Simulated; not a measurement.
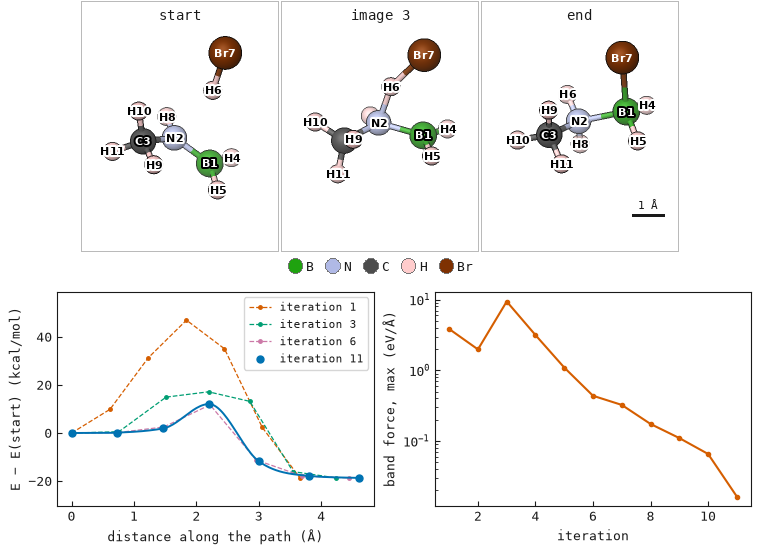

A nudged-elastic-band calculation for CH7BBrN. Images are numbered from 0 (start) to 6 (end). The plot follows the band through its iterations. Style: ball-and-stick. Shown at a tilt.

Level of theory: RKS PBE0-D4/def2-SVP. Set-up: 5 movable images; climbing image.

### How did the profile develop, and is the result final?

The run is converged, with reservations. The band converged in 11 iterations. The largest component of the band force went from 3.8 to 0.016 eV/Å. The climbing image converged on the top of the path. The largest force component is 0.31 eV/Å at the start and 0.33 eV/Å at the end; unless such forces sit on atoms held in place, that end is no minimum, and the barrier measured from it can be far off. The first iteration put the highest image at 47.0 kcal/mol. Forward barrier 12.1 kcal/mol, backward barrier 30.7 kcal/mol, with image 3 at the top; the reaction energy is −18.7 kcal/mol.

The run took 74 s on 8 threads of Arm Neoverse V1, on a shared host.
